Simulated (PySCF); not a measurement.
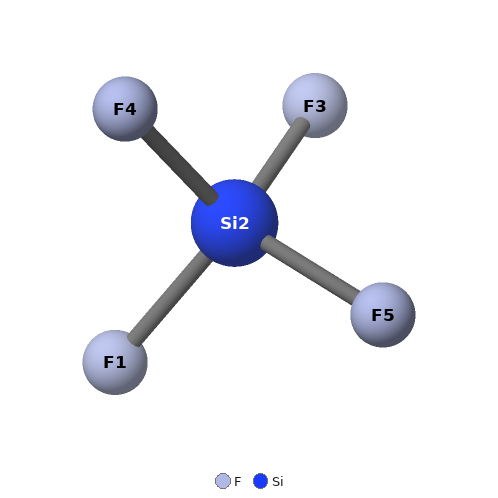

The geometry was computed by an optimisation with PBE0-D3(BJ)/def2-TZVP. No frequency run is at hand to confirm it as a minimum. Method: PBE0/pcJ-2 indirect spin-spin coupling, non-relativistic, gas phase (PySCF 2.14.0). Isotopes: 19F, 29Si.

Give the spin–spin coupling constants of these pairs, with the number of bonds between them: Si2/F4, Si2/F3, F1/F5, F3/F4, F3/F5.

```csv
pair,bonds apart,J (Hz)
"Si2, F4",1,308.2
"Si2, F3",1,308.6
"F1, F5",2,−148.4
"F3, F4",2,−148.3
"F3, F5",2,−148.2
```

Density functionals are unreliable for couplings to fluorine, so those rows may be far off.

Run time: the PBE0/pcJ-2 indirect spin-spin coupling run behind this (5 atoms in its input) took 36 s of wall time on 2 threads of AMD EPYC, with a peak memory of 0.94 GiB. The host was shared, so the time is rough.
